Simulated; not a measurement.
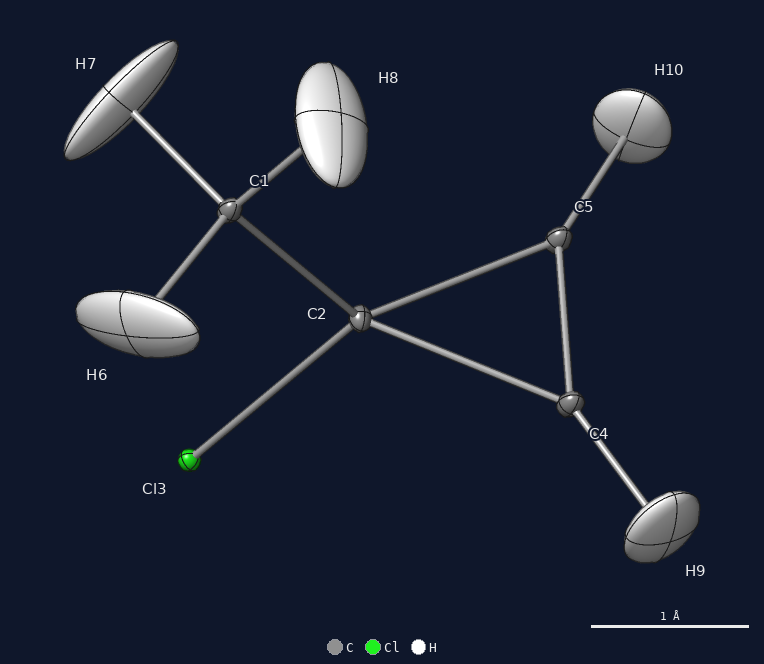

Displacement ellipsoids at the 50 % level, from the internal vibrations of the free molecule (harmonic, no overall translation or rotation; no half-axis is drawn under 0.075 Å). Vibrations computed with RKS PBE0-D4/def2-TZVP. Temperature: 600 K.

Question. Which atom has the largest mean-square displacement?

Answer. H6, H7, with U_eq = 0.0483 Å².

Question. Does H7 move more along its bond or across it?

Answer. Across it: the root-mean-square amplitude is 0.082 Å along the bond and up to 0.333 Å across, since bending and torsion are softer than stretching.

Give the displacement parameters, one line for each set of equivalent atoms.

```csv
atom,U_eq (Å²),rms amplitudes (Å)
C1,0.0027,"0.035, 0.049, 0.066"
C2,0.0028,"0.045, 0.051, 0.062"
Cl3,0.00094,"0.019, 0.031, 0.039"
"C4, C5",0.0029,"0.027, 0.054, 0.071"
"H6, H7",0.0482,"0.081, 0.165, 0.333"
H8,0.0449,"0.092, 0.163, 0.315"
"H9, H10",0.0289,"0.078, 0.169, 0.228"
```

Run time: the PBE0-D4/def2-TZVP vibrational analysis behind this (10 atoms in its input) took 2.4 min of wall time on 4 threads of virtual AMD Turin. The host was shared, so the time is rough. The program was a development build.
